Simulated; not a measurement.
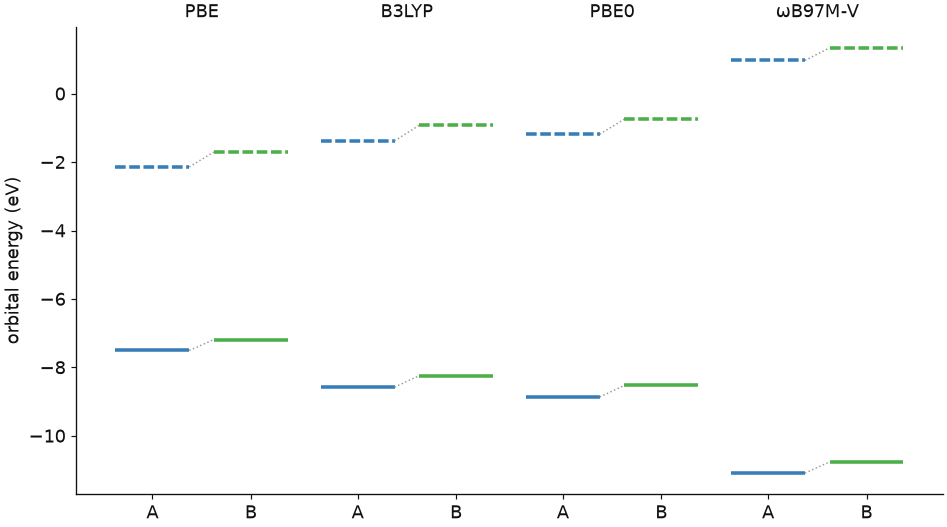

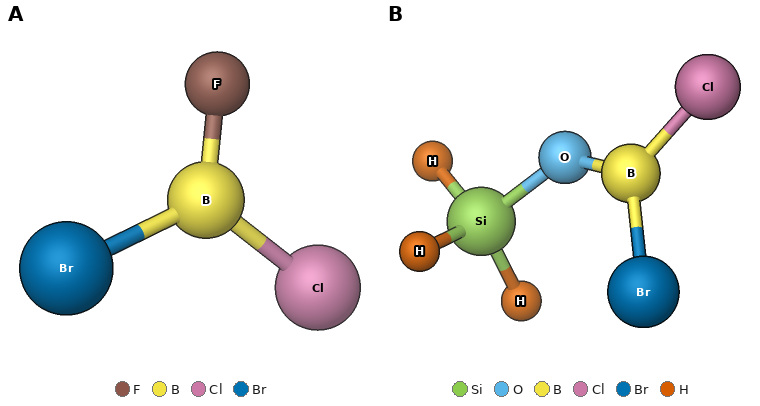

One change: A, BBrClF (SMILES FB(Cl)Br), becomes B, BSiH₃OBrCl (SMILES [SiH3]OB(Cl)Br). F on B is replaced by SiH₃O (bound through O). HOMO (solid) and LUMO (dashed) computed in def2-TZVPP at PBE0-D4/def2-TZVP geometries, both minima by their frequencies, gas phase. Empty levels above zero depend strongly on the basis.

### What does the change do to HOMO and LUMO?

PBE: the HOMO rises by 0.32 eV, the LUMO rises by 0.44 eV, and the separation goes from 5.36 to 5.48 eV. B3LYP: the HOMO rises by 0.33 eV, the LUMO rises by 0.45 eV, and the separation goes from 7.20 to 7.32 eV. PBE0: the HOMO rises by 0.34 eV, the LUMO rises by 0.44 eV, and the separation goes from 7.68 to 7.78 eV. ωB97M-V: the HOMO rises by 0.33 eV, the LUMO rises by 0.37 eV, and the separation goes from 12.06 to 12.10 eV.

### Do the functionals agree on the effect?

They agree on the direction for both levels; the HOMO shift lies between 0.32 and 0.34 eV and the LUMO shift between 0.37 and 0.45 eV, while the separations themselves differ by up to 6.7 eV between functionals.

Known limits of this run: one conformer of each flexible molecule.
